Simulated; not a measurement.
# CsAl3: structure types compared, part 3 of 3

Aim: relax 2 candidate structures of CsAl3 by the same steps and rank them by energy.

DFT PBE, scalar-relativistic, plane waves, PAW.

## 9. Full relaxation (candidate B)

input.yaml reads:

```yaml
crystal:
  lattice:
    - [4.8021900386, 0.0, 0.0]
    - [0.0, 4.8021900386, 0.0]
    - [0.0, 0.0, 4.8021900386]
  atoms:
    - { symbol: Cs, position: [0.0, 0.0, 0.0] }
    - { symbol: Al, position: [0.0, 0.5, 0.5] }
    - { symbol: Al, position: [0.5, 0.0, 0.5] }
    - { symbol: Al, position: [0.5, 0.5, 0.0] }
basis:
  ecutwfc: 420
kpoints:
  mp_grid: { grid: [10, 10, 10] }
hamiltonian:
  xc: pbe
scf:
  occupations: { method: gaussian, width: 0.1 }
output:
  forces: true
  stress: true
  eigenvalues: true
relax:
  adjacent_minimum: "off"
  f_tol: 0.01
  max_steps: 80
  cell: { stress_tol: 0.05 }
```

On the command line:

```console
> dft run input.yaml --threads 1 --pin off --max-ram 2560MiB --backend cpu --events-out ev --progress --plain --runs-dir out
```

The program printed, cut to the lines that bear on the results:

```text
Warning: RAYON_NUM_THREADS=1 ignored (pool sized by the plan → 1); use --threads N
[...]
Pseudopotentials: kind: paw
Pseudopotential: Cs, paw, valence charge 9, recommended cutoff 420 eV (normal), Cs.paw
Pseudopotential: Al, paw, valence charge 3, recommended cutoff 420 eV (normal), Al.paw
Functional definition: PBE
[...]
Crystal: 4 atoms, lattice volume = 110.743 Å³
[...]
  cell:  # Å, volume = 111.4714 Å³
    - [4.812688930347757, -2.5679065925163143e-34, 7.222237291452134e-35]
    - [-2.5679065925163143e-34, 4.812688930347757, 8.024708101613482e-36]
    - [7.222237291452134e-35, 8.024708101613482e-36, 4.812688930347757]
  atoms:
    - { symbol: Cs, position: [-4.1434572906808223e-41, -6.374550584012695e-42, -3.18728008891524e-42] }
    - { symbol: Al, position: [3.1554053640193756e-40, 0.5, 0.5] }
    - { symbol: Al, position: [0.5, 1.9123668092194923e-41, 0.5] }
    - { symbol: Al, position: [0.5, 0.5, -3.187277048493187e-42] }
```

It took 21 s on 1 thread of Arm Neoverse V2, shared host; peak memory 0.4 GiB.

Relaxation path:

| step | energy from step 1 (eV/cell) | largest force component (eV/Å) | pressure (GPa) | volume (Å³) |
| --- | --- | --- | --- | --- |
| 1 | 0.0000 | 0.0000 | 0.13 | 110.74 |
| 2 | -0.0002 | 0.0000 | 0.06 | 111.11 |
| 3 | -0.0002 | 0.0000 | 0.00 | 111.47 |
| 4 | -0.0003 | 0.0000 | 0.00 | 111.47 |

Step 1 is the start. Step 4 repeats the geometry before it on a plane-wave basis chosen anew for that cell, so its energy need not be comparable with the rows above.

|  | before | after | change |
| --- | --- | --- | --- |
| a (Å) | 4.802 | 4.813 | +0.2 % |
| b (Å) | 4.802 | 4.813 | +0.2 % |
| c (Å) | 4.802 | 4.813 | +0.2 % |
| volume (Å³/atom) | 27.69 | 27.87 | +0.7 % |
| shortest distance (Å) | 3.396 | 3.403 | +0.2 % |
| space group (0.01 Å) | Pm-3m | Pm-3m | same |

The run keeps the 48 symmetry operations of the start, so it could not have lowered the symmetry.

## 10. Changed: xc r2scan

input.yaml, as its differences from that of step 9:

```diff
@@ -15,3 +15,3 @@
 hamiltonian:
-  xc: pbe
+  xc: r2scan
 scf:
@@ -20,4 +20,4 @@
   forces: true
+  eigenvalues: true
   stress: true
-  eigenvalues: true
 relax:
```

On the command line:

```console
> dft run input.yaml --threads 1 --pin off --max-ram 2560MiB --backend cpu --events-out ev --progress --plain --runs-dir out
```

The program printed, cut to the lines that bear on the results:

```text
Warning: basis.ecutwfc = 420 eV is below the records' recommended 500 eV, and the density's cutoff is lower with it unless basis.ecutrho_ratio is high enough to keep the records' density cutoff: compare with a run at a higher cutoff
Warning: RAYON_NUM_THREADS=1 ignored (pool sized by the plan → 1); use --threads N
[...]
Pseudopotentials: kind: paw
Pseudopotential: Cs, paw, valence charge 9, recommended cutoff 500 eV (meta_gga), Cs.paw
Pseudopotential: Al, paw, valence charge 3, recommended cutoff 500 eV (meta_gga), Al.paw
Functional definition: r2SCAN
[...]
  F+E_penalty+E_count = -7303.37820150 eV   max|allowed force component| = 1.130e-31 eV/Å   (the final SCF, on the basis selected at the relaxed cell)
  cell:  # Å, volume = 116.4052 Å³
    - [4.88267062052551, -1.283953296258157e-34, 6.419766481290786e-34]
    - [3.209883240645393e-34, 4.88267062052551, 0.0]
    - [6.419766481290786e-34, -1.925929944387236e-34, 4.88267062052551]
  atoms:
    - { symbol: Cs, position: [2.5498234798300556e-41, 8.414414660149595e-40, 2.2948403717032218e-40] }
    - { symbol: Al, position: [1.147420182023847e-39, 0.5, 0.5] }
    - { symbol: Al, position: [0.5, -1.1984166385900166e-39, 0.5] }
    - { symbol: Al, position: [0.5, 0.5, -7.649467980441112e-41] }
```

Wall time 65 s (1 thread of Arm Neoverse V2, shared host); peak memory 0.6 GiB.

| run | ending | energy change | pressure (GPa) | gap (eV) | force (eV/Å) | cycles | time |
| --- | --- | --- | --- | --- | --- | --- | --- |
| step 9 | converged | - | 0.0 | 0.00 | 0.00 | - | 21 s |
| variant | converged | not comparable | 0.0 | 0.00 | 0.00 | - | 65 s |

After a change of functional the difference of the totals has no physical meaning; the final volume goes from 111.47 to 116.41 Å³. The cutoff is under what these potentials recommend, as the log warns, so basis error is mixed in. Cost: 65 s against 21 s.

## 11. Results

This closing draws on all 3 parts. Changes of volume or cell count from the first structure of part 1.

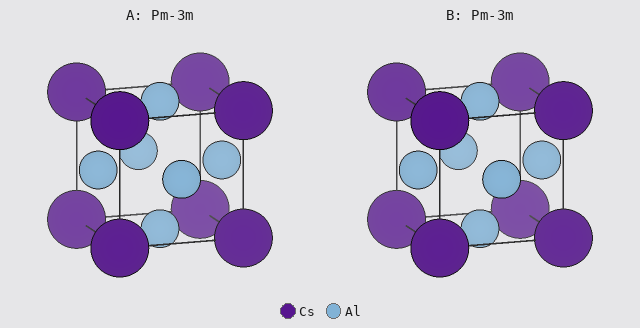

The relaxed structures, one cell each, at one scale.

Formation energies count from the elements, computed with the same settings in runs not shown here.

| candidate | start | space group at the end | atoms | volume (Å³/atom) | energy above the lowest (meV/atom) | gap on the mesh (eV) | formation energy (eV/atom) |
| --- | --- | --- | --- | --- | --- | --- | --- |
| A | Cu3Au (L1_2) type (Pm-3m, No. 221) | Pm-3m | 4 | 27.86 | 0.0 | 0.00 | +0.827 |
| B | Cu3Pd type (P4/mmm, No. 123) | Pm-3m | 4 | 27.87 | 0.0 | 0.00 | +0.827 |

A and B end within 0.1 meV/atom of each other in the same space group, most likely the same structure. Other structures, not tried here, may lie lower. Candidate B ended in another space group than at the start: P4/mmm to Pm-3m. The lowest formation energy here, +0.83 eV/atom, is positive, so the elements lie lower than the structures tried; another structure of the compound can lie lower.
